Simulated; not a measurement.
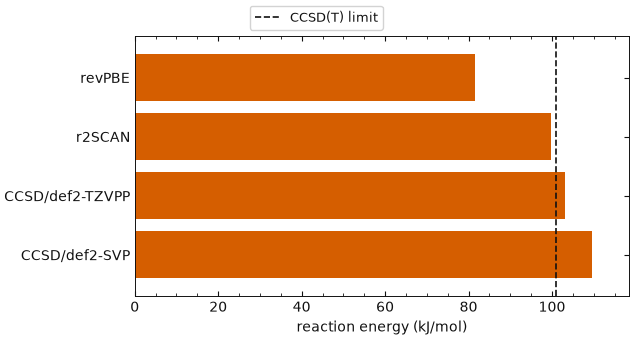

Electronic reaction energy of CH₆AlN (C[NH][AlH2]) + GeSiH₅F (F[SiH2][GeH3]) → AlGeSiH₆F (F[SiH]([AlH2])[GeH3]) + CH₅N (CN) (SMILES in brackets) at several levels (functionals in def2-TZVPP unless a basis is named), isolated molecules at PBE0-D4 triple-zeta geometries, minima by their frequencies, no zero-point or thermal terms. The line is frozen-core CCSD(T) at the basis limit (MP2 extrapolated from triple and quadruple zeta, plus CCSD(T) less MP2 in a smaller set). The distance of CCSD/def2-TZVPP and CCSD/def2-SVP to the limit includes basis error.

Q: What range do the values span, the line included?

A: From 81.4 kJ/mol (revPBE) to 109.6 kJ/mol (CCSD/def2-SVP).

Q: Which level comes closest to the line (CCSD(T) limit), and which misses most?

A: Closest r2SCAN (99.7 kJ/mol), against 101.1 kJ/mol; farthest revPBE (81.4 kJ/mol).

Caveats: no scalar relativity up to krypton; outer-core shells are correlated without core-valence functions, which makes the correlated values less sure.
